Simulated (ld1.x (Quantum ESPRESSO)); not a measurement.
**Pseudopotential generation for Zn: ultrasoft, LDA (PW92)**

Do these settings give a usable potential? It is generated, then checked for transferability, scattering, ghosts and hardness.

Method: ld1.x (Quantum ESPRESSO) 7.5, LDA (PW92), scalar-relativistic.

## 1. Settings

The settings as typed:

| Item | Value |
| --- | --- |
| element | zinc (Zn, Z = 30) |
| type | ultrasoft |
| frozen core | [Ne] |
| valence charge | 20 |
| reference configuration | 3s2 3p6 3d10 4s2 4p0 |
| partial waves | 3s (bound): rcut 1.15, rcutus 1.30 bohr; 4s (bound): rcut 1.15, rcutus 1.30 bohr; 3p (bound): rcut 1.15, rcutus 1.35 bohr; 4p (bound, empty): rcut 1.15, rcutus 1.35 bohr; 3d (bound): rcut 1.00, rcutus 1.30 bohr; 3d channel at 2.85 Ry: rcut 1.00, rcutus 1.30 bohr |
| local potential | all-electron potential smoothed inside 1.05 bohr (lloc = -1) |
| core correction | not asked for |
| augmentation charge | PSQ, radius 1.00 bohr |

## 2. Generation

Zn.in reads:

```
 &input
   title='Zn', zed=30., rel=1, dft='PW', iswitch=3,
   config='[Ar] 3d10 4s2 4p0',
   nld=3, rlderiv=1.50, eminld=-11.0, emaxld=5.0, deld=0.04
 /
 &inputp
   pseudotype=3, tm=.true., lloc=-1, rcloc=1.05,
   nlcc=.false.,
   which_augfun='PSQ', rmatch_augfun=1.00,
   file_pseudopw='Zn.UPF', file_wfcaegen='ae.wfc', file_wfcncgen='nc.wfc', file_beta='beta', file_chi='chi', file_wfcusgen='us.wfc'
 /
6
3S  1  0   2.00   0.00  1.15  1.30  0.0
4S  2  0   2.00   0.00  1.15  1.30  0.0
3P  2  1   6.00   0.00  1.15  1.35  0.0
4P  3  1   0.00   0.00  1.15  1.35  0.0
3D  3  2  10.00   0.00  1.00  1.30  0.0
3D  3  2   0.00   2.85  1.00  1.30  0.0
 &test
   configts(1)='3s2 3p6 3d10 4s2 4p0'
 /
```

The run is started by

```bash
$ ld1.x < Zn.in > Zn.out
```

The output, Zn.out (without the banner and most projector matrices):

```text
     Program LD1 v.7.5
     --------------------------- All-electron run ----------------------------

     Zn
     scalar relativistic calculation

     atomic number is 30.00
     dft =PW   lsd =0 sic =0 latt =0  beta=0.20 tr2=1.0E-14
     Exchange-correlation= PW
                           (   1   4   0   0   0   0   0)
     mesh =1201 r(mesh) =  99.36527 a.u. xmin = -7.00 dx = 0.01250
     1 Ry =  13.60569312 eV, c = 137.03599908

     n l     nl                  e(Ry)          e(Ha)          e(eV)
     1 0     1S 1( 2.00)      -698.7668      -349.3834     -9507.2061
     2 0     2S 1( 2.00)       -84.9771       -42.4885     -1156.1722
     2 1     2P 1( 6.00)       -73.7524       -36.8762     -1003.4524
     3 0     3S 1( 2.00)        -9.4539        -4.7270      -128.6270
     3 1     3P 1( 6.00)        -6.1197        -3.0599       -83.2634
     3 2     3D 1(10.00)        -0.7662        -0.3831       -10.4246
     4 0     4S 1( 2.00)        -0.4571        -0.2286        -6.2195
     4 1     4P 1( 0.00)        -0.0904        -0.0452        -1.2296

     final scf error:  5.8E-15 reached in  34 iterations

     Etot =   -3586.640087 Ry,   -1793.320044 Ha,  -48798.724372 eV

     Ekin =    3642.273398 Ry,    1821.136699 Ha,   49555.654122 eV
     Encl =   -8648.411760 Ry,   -4324.205880 Ha, -117667.636403 eV
     Eh   =    1557.030336 Ry,     778.515168 Ha,   21184.476938 eV
     Exc  =    -137.532062 Ry,     -68.766031 Ha,   -1871.219029 eV

     normalization and overlap integrals

     s(1S/1S) =  1.000000  <r> =   0.0504  <r2> =    0.0034  r(max) =   0.0329
     s(2S/2S) =  1.000000  <r> =   0.2266  <r2> =    0.0606  r(max) =   0.1894
     s(2P/2P) =  1.000000  <r> =   0.1985  <r2> =    0.0483  r(max) =   0.1513
     s(3S/3S) =  1.000000  <r> =   0.6823  <r2> =    0.5385  r(max) =   0.5908
     s(3P/3P) =  1.000000  <r> =   0.7141  <r2> =    0.6034  r(max) =   0.5908
     s(3D/3D) =  1.000000  <r> =   0.9119  <r2> =    1.1331  r(max) =   0.5620
     s(4S/4S) =  1.000000  <r> =   2.6304  <r2> =    8.1232  r(max) =   2.0882
     s(4P/4P) =  1.000000  <r> =   4.1512  <r2> =   21.1518  r(max) =   3.0383

     ------------------------ End of All-electron run ------------------------

     --------------------- Generating US pseudopotential ---------------------

      Generating local potential from pseudized AE potential:
      Matching radius rcloc =   1.0500

      Local pseudo, rcloc= 1.050 Estimated cut-off energy=    22.58 Ry
      Wfc-us  3S rcutus= 1.315  Estimated cut-off energy=    32.36 Ry
      Wfc-us  4S rcutus= 1.315  Estimated cut-off energy=    66.85 Ry
      Wfc-us  3P rcutus= 1.348  Estimated cut-off energy=    47.26 Ry
      Wfc-us  4P rcutus= 1.348  Estimated cut-off energy=    89.59 Ry
      Wfc-us  3D rcutus= 1.315  Estimated cut-off energy=    67.33 Ry
      Wfc-us  3D rcutus= 1.315  Estimated cut-off energy=   122.81 Ry

     Q pseudized with Bessel functions
     Expected ecutrho=     421.8599 due to l1=  2   l2=  2

     ------------------- End of pseudopotential generation -------------------

     [... the all-electron block is printed once more ...]


     Computing logarithmic derivative in   1.49941
     Computing logarithmic derivative in   1.49941
     Computing the partial wave expansion
     R is outside the sphere for l=    0 j= 0.00
     R is outside the sphere for l=    0 j= 0.00
     R is outside the sphere for l=    1 j= 0.00
     R is outside the sphere for l=    1 j= 0.00
     R is outside the sphere for l=    2 j= 0.00
     R is outside the sphere for l=    2 j= 0.00

     ---------------------- Testing the pseudopotential ----------------------

     Zn
     scalar relativistic calculation

     atomic number is 30.00   valence charge is 20.00
     dft =PW   lsd =0 sic =0 latt =0  beta=0.20 tr2=1.0E-14
     mesh =1201 r(mesh) =  99.36527 xmin = -7.00 dx = 0.01250

     n l     nl             e AE (Ry)        e PS (Ry)    De AE-PS (Ry)
     1 0     3S   1( 2.00)       -9.45391       -9.45386       -0.00005
     2 1     3P   1( 6.00)       -6.11975       -6.11970       -0.00005
     3 2     3D   1(10.00)       -0.76619       -0.76616       -0.00003
     2 0     4S   1( 2.00)       -0.45713       -0.45712       -0.00001
     3 1     4P   1( 0.00)       -0.09037       -0.09037       -0.00000

     eps = 2.3E-15  iter =  6

     Etot =   -3586.640087 Ry,   -1793.320044 Ha,  -48798.724372 eV
     Etotps =  -455.170662 Ry,    -227.585331 Ha,   -6192.912344 eV

     Ekin =      90.306678 Ry,      45.153339 Ha,    1228.684948 eV
     Encl =   -1006.033023 Ry,    -503.016512 Ha,  -13687.776588 eV
     Ehrt =     403.891291 Ry,     201.945645 Ha,    5495.220956 eV
     Ecxc =     -40.721671 Ry,     -20.360835 Ha,    -554.046555 eV
     Epseu=      97.386064 Ry,      48.693032 Ha,    1325.004895 eV

     ---------------------- End of pseudopotential test ----------------------
```

Run time: 1.4 s. Hardware: 1 thread of Neoverse-V2, shared host. This counts the later configuration tests of the new file too.

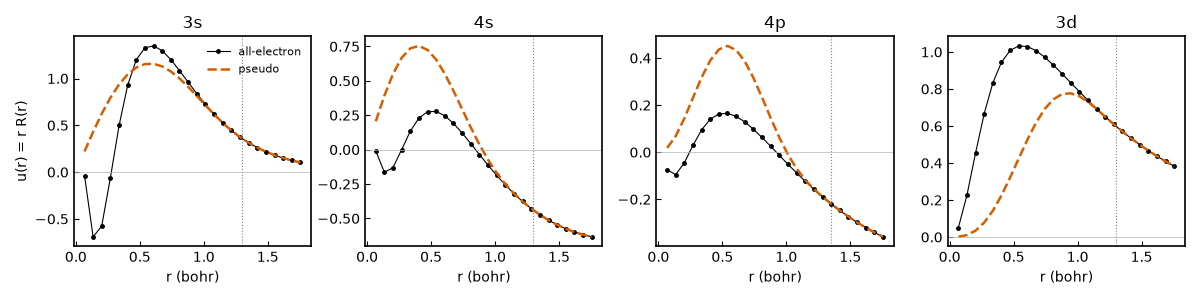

All-electron and pseudo partial waves (3s, 4s, 4p, 3d), with the matching radii dotted. The curves join 26 sampled radii, too few to resolve the innermost nodes.

## 3. Transferability test

Zn.test.in reads:

```
 &input
   title='Zn', zed=30., rel=1, dft='PW', iswitch=2,
   config='[Ar] 3d10 4s2 4p0'
 /
 &test
   file_pseudo='Zn.UPF', nconf=10,
   configts(1)='3s2 3p6 3d10 4s2 4p0',
   configts(2)='3s2 3p6 3d10 4s1 4p0',
   configts(3)='3s2 3p6 3d10 4s0 4p0',
   configts(4)='3s2 3p6 3d9 4s0 4p0',
   configts(5)='3s2 3p6 3d8 4s0 4p0',
   configts(6)='3s2 3p6 3d10 4s0 4p1',
   configts(7)='3s2 3p6 3d10 4s1 4p1',
   configts(8)='3s2 3p6 3d9 4s2 4p1',
   configts(9)='3s2 3p6 3d10 4s1 4p0', lsdts(9)=1,
   configts(10)='3s2 3p6 3d9 4s0 4p0', lsdts(10)=1
 /
```

The run is started by

```bash
$ ld1.x < Zn.test.in > Zn.test.out
```

Zn.test.out, the pseudopotential blocks, each with the warnings that came before it:

```text
     ---------------------- Testing the pseudopotential ----------------------

     Zn
     scalar relativistic calculation

     atomic number is 30.00   valence charge is 20.00
     dft =PW   lsd =0 sic =0 latt =0  beta=0.20 tr2=1.0E-14
     mesh =1201 r(mesh) =  99.36527 xmin = -7.00 dx = 0.01250

     n l     nl             e AE (Ry)        e PS (Ry)    De AE-PS (Ry)
     1 0     3S   1( 2.00)       -9.45391       -9.45386       -0.00005
     2 1     3P   1( 6.00)       -6.11975       -6.11970       -0.00005
     3 2     3D   1(10.00)       -0.76619       -0.76616       -0.00003
     2 0     4S   1( 2.00)       -0.45713       -0.45712       -0.00001
     3 1     4P   1( 0.00)       -0.09037       -0.09037       -0.00000

     eps = 2.3E-15  iter =  6

     Etot =   -3586.640087 Ry,   -1793.320044 Ha,  -48798.724372 eV
     Etotps =  -455.170662 Ry,    -227.585331 Ha,   -6192.912344 eV

     Ekin =      90.306678 Ry,      45.153339 Ha,    1228.684948 eV
     Encl =   -1006.033023 Ry,    -503.016512 Ha,  -13687.776588 eV
     Ehrt =     403.891291 Ry,     201.945645 Ha,    5495.220956 eV
     Ecxc =     -40.721671 Ry,     -20.360835 Ha,    -554.046555 eV
     Epseu=      97.386064 Ry,      48.693032 Ha,    1325.004895 eV

     ---------------------- End of pseudopotential test ----------------------

     ---------------------- Testing the pseudopotential ----------------------

     Zn
     [...]
     n l     nl             e AE (Ry)        e PS (Ry)    De AE-PS (Ry)
     1 0     3S   1( 2.00)      -10.17069      -10.17075        0.00006
     2 1     3P   1( 6.00)       -6.83736       -6.83745        0.00009
     3 2     3D   1(10.00)       -1.47890       -1.47963        0.00073
     2 0     4S   1( 1.00)       -1.05408       -1.05394       -0.00014
     3 1     4P   1( 0.00)       -0.58749       -0.58804        0.00055

     eps = 8.8E-15  iter = 11

     Etot =   -3585.891572 Ry,   -1792.945786 Ha,  -48788.540306 eV
     Etotps =  -454.422142 Ry,    -227.211071 Ha,   -6182.728210 eV
     dEtot_ae =       0.748515 Ry
     dEtot_ps =       0.748520 Ry,   Delta E=      -0.000005 Ry

     [...]
     ---------------------- End of pseudopotential test ----------------------

     ---------------------- Testing the pseudopotential ----------------------

     Zn
     [...]
     n l     nl             e AE (Ry)        e PS (Ry)    De AE-PS (Ry)
     1 0     3S   1( 2.00)      -10.99570      -10.99600        0.00030
     2 1     3P   1( 6.00)       -7.66308       -7.66347        0.00039
     3 2     3D   1(10.00)       -2.29510       -2.29706        0.00197
     2 0     4S   1( 0.00)       -1.70795       -1.70755       -0.00041
     3 1     4P   1( 0.00)       -1.15337       -1.15725        0.00388

     eps = 2.3E-15  iter = 10

     Etot =   -3584.512505 Ry,   -1792.256252 Ha,  -48769.777135 eV
     Etotps =  -453.043186 Ry,    -226.521593 Ha,   -6163.966564 eV
     dEtot_ae =       2.127583 Ry
     dEtot_ps =       2.127476 Ry,   Delta E=       0.000107 Ry

     [...]
     ---------------------- End of pseudopotential test ----------------------

     ---------------------- Testing the pseudopotential ----------------------

     Zn
     [...]
     n l     nl             e AE (Ry)        e PS (Ry)    De AE-PS (Ry)
     1 0     3S   1( 2.00)      -12.53404      -12.52913       -0.00490
     2 1     3P   1( 6.00)       -9.18663       -9.18289       -0.00375
     3 2     3D   1( 9.00)       -3.75365       -3.74781       -0.00583  !
     2 0     4S   1( 0.00)       -2.62172       -2.62246        0.00074
     3 1     4P   1( 0.00)       -1.95525       -2.01865        0.06340  !

     eps = 7.6E-15  iter = 11

     Etot =   -3581.506690 Ry,   -1790.753345 Ha,  -48728.880937 eV
     Etotps =  -450.037681 Ry,    -225.018840 Ha,   -6123.074575 eV
     dEtot_ae =       5.133398 Ry
     dEtot_ps =       5.132981 Ry,   Delta E=       0.000416 Ry

     [...]
     ---------------------- End of pseudopotential test ----------------------

     BEWARE! Errors in PS-KS equations
     Warning: n=1, l=0 expected 0 nodes, found 1
     Warning: n=2, l=0 expected 1 nodes, found 4
     Warning: n=2, l=1 expected 0 nodes, found 1
     ---------------------- Testing the pseudopotential ----------------------

     Zn
     [...]
     n l     nl             e AE (Ry)        e PS (Ry)    De AE-PS (Ry)
     1 0     3S   1( 2.00)      -14.27301      -18.55492        4.28190  !
     2 1     3P   1( 6.00)      -10.90717      -10.90717        0.00000
     3 2     3D   1( 8.00)       -5.41533       -5.72505        0.30972  !
     2 0     4S   1( 0.00)       -3.64154       -3.64154        0.00000
     3 1     4P   1( 0.00)       -2.87509       -2.87509        0.00000

     eps = 1.8E-20  iter =  6

     Etot =   -3576.938342 Ry,   -1788.469171 Ha,  -48666.725407 eV
     Etotps =  -148.353228 Ry,     -74.176614 Ha,   -2018.448490 eV
     dEtot_ae =       9.701745 Ry
     dEtot_ps =     306.817434 Ry,   Delta E=    -297.115689 Ry

     [...]
     ---------------------- End of pseudopotential test ----------------------

     ---------------------- Testing the pseudopotential ----------------------

     Zn
     [...]
     n l     nl             e AE (Ry)        e PS (Ry)    De AE-PS (Ry)
     1 0     3S   1( 2.00)      -10.30475      -10.30294       -0.00181
     2 1     3P   1( 6.00)       -6.97147       -6.96882       -0.00264
     3 2     3D   1(10.00)       -1.60866       -1.60967        0.00101
     2 0     4S   1( 0.00)       -1.13663       -1.13984        0.00320
     3 1     4P   1( 1.00)       -0.65773       -0.65081       -0.00693  !

     eps = 3.7E-15  iter = 13

     Etot =   -3585.419453 Ry,   -1792.709726 Ha,  -48782.116793 eV
     Etotps =  -453.945302 Ry,    -226.972651 Ha,   -6176.240476 eV
     dEtot_ae =       1.220635 Ry
     dEtot_ps =       1.225360 Ry,   Delta E=      -0.004725 Ry

     [...]
     ---------------------- End of pseudopotential test ----------------------

     ---------------------- Testing the pseudopotential ----------------------

     Zn
     [...]
     n l     nl             e AE (Ry)        e PS (Ry)    De AE-PS (Ry)
     1 0     3S   1( 2.00)       -9.61688       -9.61687       -0.00001
     2 1     3P   1( 6.00)       -6.28304       -6.28253       -0.00051
     3 2     3D   1(10.00)       -0.92595       -0.92727        0.00132
     2 0     4S   1( 1.00)       -0.56160       -0.56408        0.00248
     3 1     4P   1( 1.00)       -0.16565       -0.16409       -0.00156

     eps = 1.3E-16  iter = 13

     Etot =   -3586.259154 Ry,   -1793.129577 Ha,  -48793.541509 eV
     Etotps =  -454.787980 Ry,    -227.393990 Ha,   -6187.705696 eV
     dEtot_ae =       0.380933 Ry
     dEtot_ps =       0.382682 Ry,   Delta E=      -0.001748 Ry

     [...]
     ---------------------- End of pseudopotential test ----------------------
```

4 tests gave no usable energy difference (3s2 3p6 3d8 4s0 4p0; 3s2 3p6 3d9 4s2 4p1); the test run stopped with "negative rho".

Energies count from the reference configuration 3s2 3p6 3d10 4s2 4p0; the error is all-electron less pseudo.

| valence configuration | charge | ΔE all-electron (eV) | error AE − PS (meV) |
| --- | --- | --- | --- |
| 3s2 3p6 3d10 4s1 4p0 | +1 | 10.184 | -0.1 |
| 3s2 3p6 3d10 4s0 4p0 | +2 | 28.947 | +1.5 |
| 3s2 3p6 3d9 4s0 4p0 | +3 | 69.843 | +5.7 |
| 3s2 3p6 3d10 4s0 4p1 | +1 | 16.608 | -64 |
| 3s2 3p6 3d10 4s1 4p1 | 0 | 5.183 | -24 |

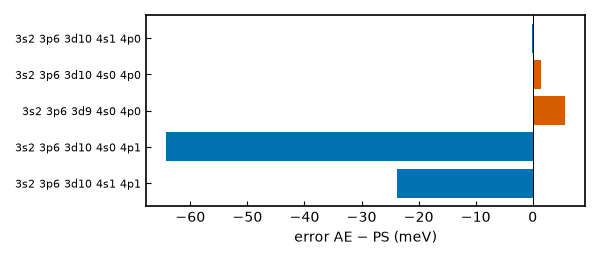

Error of the potential in each test configuration.

## 4. Does it scatter like the atom?

Taken from the files of the generation run. The phase is arctan(r·u′/u) with u = r·R, unwrapped, with energies in Ry. A pole is an energy at which the radial function vanishes at the test radius. The pseudo phase is shifted by a multiple of π to meet the all-electron one at the reference energy. Levels narrower than the energy grid can be missing from the poles. Left out: s, p, where the overlap operator is not positive , so their phases aren't trusted. The last column is the largest difference on the grid between −1 and +1 Ry.

```tsv
channel	radius (bohr)	reference (Ry)	poles AE	poles PS	window around the reference with phases within 0.05 rad (Ry)	largest difference near zero (rad)
d	1.50	-0.77	0.08	0.07	the whole range	0.000
```

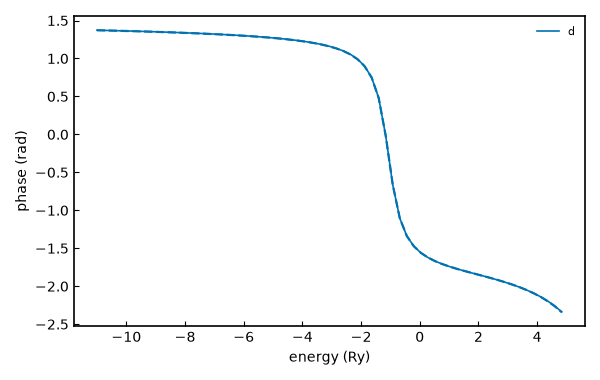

Phases by channel: all-electron solid, pseudo dashed.

## 5. Cutoff and ghost test in a Bessel basis

A separate test, outside the generator: the pseudo-atom's Hamiltonian at the reference potential is diagonalised in spherical Bessel functions j_l(qr) that vanish at 20 bohr, with q² up to the cutoff.

No cutoffs are read. The overlap operator is not positive in s, p (lowest eigenvalue -1.110), so the test is not defined there. The ghost test is not conclusive.

## 6. Summary of results

```
                                                quantity                                                 value
                                                 cutoffs                                        not determined
                                            bound ghosts                                        not determined
                            largest test error (AE − PS)  -64 meV, for 3s2 3p6 3d10 4s0 4p1 (4 tests unsolved)
largest phase difference near zero energy, channels read                                             0.000 rad
         lowest eigenvalue of the overlap (Bessel basis)                                            -1.110 (p)
               density cutoff estimated by the generator                                                422 Ry
```

In words: The overlap operator is not positive definite in s, p, so a plane-wave run would break down once the basis is large enough. By total energies transferability is fair where solved: the largest error is 64 meV on 16.6 eV, for 3s2 3p6 3d10 4s0 4p1. The test run broke off, so later configurations gave nothing; the verdict rests on few tests. No cutoffs are read. Ghosts could not be judged. Near zero energy the phases of the channels with partial waves that could be evaluated agree within 0.001 rad. These are tests on the free atom; a crystal test is still owed.
